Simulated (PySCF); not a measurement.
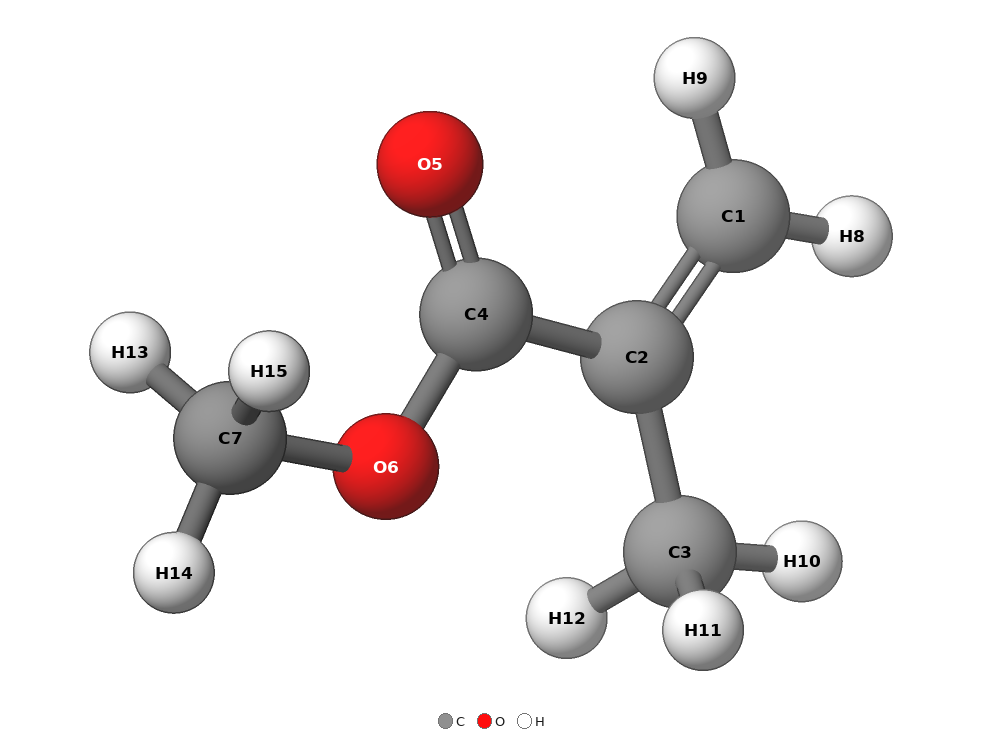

The computed structure is the end point of a PBE0-D3(BJ)/def2-TZVP optimisation. No frequency run is at hand to confirm it as a minimum. Electric field gradients from the ground-state density, PBE0/pcSseg-2 (PySCF 2.14.0), non-relativistic apart from any core potentials.

Give the largest field-gradient component, the quadrupole coupling constant and the asymmetry for 17O at O5 (Q = −25.6 mb), 17O at O6 (Q = −25.6 mb).

| atom | V_zz (a.u.) | e²qQ/h (MHz) | η |
| --- | --- | --- | --- |
| O5 | −1.535 | 9.23 | 0.14 |
| O6 | 1.644 | −9.89 | 0.37 |

Time and hardware: the PBE0/pcSseg-2 NMR shielding run behind this (15 atoms in its input) took 73 s of wall time on one thread of Arm Neoverse V1, with a peak memory of 1.5 GiB. The host was shared with other jobs.
